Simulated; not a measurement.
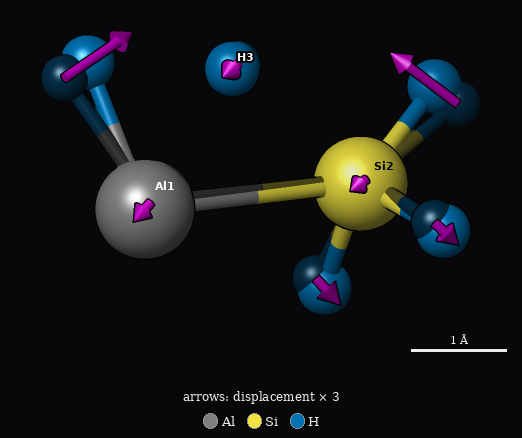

A constrained relaxation of AlSiH₅. The starting structure is drawn faded, the final one solid; purple arrows show the displacements, magnified 3 times. The two geometries are superimposed by the best rigid fit.

Style: ball-and-stick. Shown at a tilt.

The reaction that was planned forms Si2–H3 and breaks Al1–Si2, Al1–H3 (atoms numbered from 1 in input order).

Theory: RKS PBE0-D4/def2-SVP. Settings: held fixed: the distance between atoms 2 (Si) and 3 (H), the distance between atoms 1 (Al) and 2 (Si), the distance between atoms 1 (Al) and 3 (H), counting from 1; force threshold 0.08 eV/Å; at most 120 steps.

Question: Which element moves most?

Answer: Hydrogen: up to 0.35 Å, against 0.10 Å for aluminium.

Question: What happened in the run?

Answer: The optimiser took 4 steps. The atom that moves furthest after the best rigid fit is an H atom (0.35 Å). Largest moves by element: H 0.35 Å, Al 0.10 Å, Si 0.09 Å. Among the contacts that change: Al–H 1.596 → 1.666 Å, H–Si 1.463 → 1.494 Å, H–Si 1.483 → 1.500 Å. Bond angles that change, for instance: Si–Al–H 115.7° → 99.4°, Al–Si–H 152.0° → 141.2°, Al–Si–H 86.7° → 93.2°. The run took of the order of 6 core-seconds on a shared host.
